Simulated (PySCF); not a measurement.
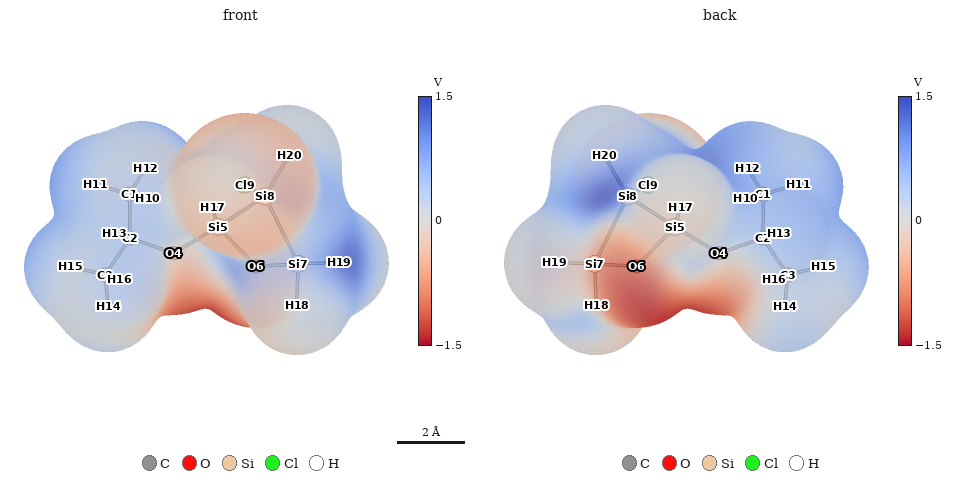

*C3H11ClO2Si3. The molecular electrostatic potential painted on the density surface at 0.001 e/bohr³, seen from the front and from behind; the colour scale runs from red (negative) to blue (positive).*

Geometry: GFN2-xTB.

The calculation used PySCF, PBE0/pcSseg-1, SCF density, gas phase, non-relativistic.

```xyz
20

C    -1.8495    0.4148   -0.9868
C    -1.6122   -0.7360   -0.0165
C    -2.4351   -0.5654    1.2569
O    -0.2627   -0.8266    0.3546
Si    1.0802   -0.7419   -0.5237
O     2.2930   -1.0515    0.5506
Si    3.3056    0.2215    0.8721
Si    2.0971    1.3332   -0.8101
Cl    1.1028    3.0881   -0.4858
H    -1.5010    1.3451   -0.5454
H    -2.9097    0.5017   -1.2081
H    -1.3063    0.2446   -1.9131
H    -1.8869   -1.6819   -0.5071
H    -2.1875   -1.3537    1.9625
H    -3.4962   -0.6121    1.0291
H    -2.2085    0.3939    1.7151
H     1.1528   -1.7889   -1.5400
H     3.1681    0.5238    2.2958
H     4.6476   -0.2764    0.5780
H     2.8031    1.5785   -2.0811
```

Which sites attract a positive test charge, and which a negative one?

Answer. A positive charge is drawn to the negative regions and a negative charge to the positive ones. The most negative region (about −1.3 V) lies over O6, the most positive (about +1.2 V) over Si5, Si7 and Si8. O6 is a likely acceptor of a hydrogen bond.

The PBE0/pcSseg-1 NMR shielding run behind this (20 atoms in its input) took 1.7 min (wall time) on one thread of Arm Neoverse V1, with a peak memory of 1.1 GiB. The host was shared, so the time is rough.
